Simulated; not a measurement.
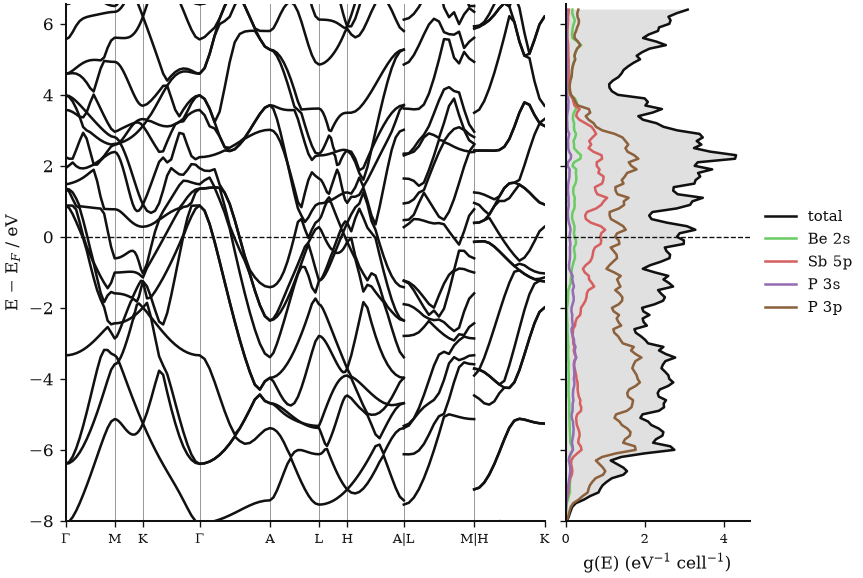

Band structure and density of states. Energies are counted from the Fermi level. The partial curves are projected on Löwdin-orthogonalised atomic shells; they sum to less than the total at higher energies, where shells without a projector contribute.

**What lattice type does the k path imply?**

A hexagonal (primitive) lattice: the path Γ–M–K–Γ–A–L–H–A|L–M|H–K runs through the special points of its Brillouin zone.

Input of the run:

```
crystal:
  lattice:
    - [5.5729892755, 0.0, 0.0]
    - [-2.7864946377, 4.8263502876, 0.0]
    - [0.0, 0.0, 3.3610981009]
  atoms:
    - { symbol: Be, position: [0.3333333333, 0.6666666667, 0.0] }
    - { symbol: Be, position: [0.6666666667, 0.3333333333, 0.0] }
    - { symbol: Sb, position: [0.0, 0.0, 0.0] }
    - { symbol: P, position: [0.5, 0.0, 0.5] }
    - { symbol: P, position: [0.5, 0.5, 0.5] }
    - { symbol: P, position: [0.0, 0.5, 0.5] }
basis:
  ecutwfc: 420
kpoints:
  mp_grid: { grid: [12, 12, 12] }
  band_path:
    path:
      - [[0.0, 0.0, 0.0], [0.5, 0.0, 0.0], [0.33333333, 0.33333333, 0.0], [0.0, 0.0, 0.0], [0.0, 0.0, 0.5], [0.5, 0.0, 0.5], [0.33333333, 0.33333333, 0.5], [0.0, 0.0, 0.5]]
      - [[0.5, 0.0, 0.5], [0.5, 0.0, 0.0]]
      - [[0.33333333, 0.33333333, 0.5], [0.33333333, 0.33333333, 0.0]]
    npoints: 14
hamiltonian:
  xc: pbe
scf:
  occupations: { method: gaussian, width: 0.1 }
  n_extra_bands: 15
output:
  forces: true
  stress: true
  eigenvalues: true
  populations: true
  dos: { projected: true, de: 0.02, nscf_kmesh: { grid: [15, 15, 15] } }
  bader: true
  write_density: true
  write_potential: true
  elf: true
  volumetric_format: npy
```

Command:
```bash
dft run input.yaml --threads 1 --pin off --max-ram 2560MiB --backend cpu --events-out ev --progress --plain --runs-dir out
```

**Does this material conduct, going by its bands?**

A metal: 6 bands cross the Fermi level along this path.

**What is the density of states at the Fermi level?**

The density of states at the Fermi level is about 3 per eV and cell (mean within 0.25 eV), or 0.5 per atom.

**What carries the states at the Fermi level?**

By projected weight, the states within 0.3 eV of the Fermi level are P 3p (50 %) and Sb 5p (35 %).

The structure is an invented one, so it need not be a known or stable phase.

Time and hardware: the PBE single point behind this (6 atoms in its input) took 53 s (wall time) on one thread of Intel Xeon 6975P-C (Granite Rapids), with a peak memory of 0.77 GiB. The host was shared with other jobs. The program was a development build.
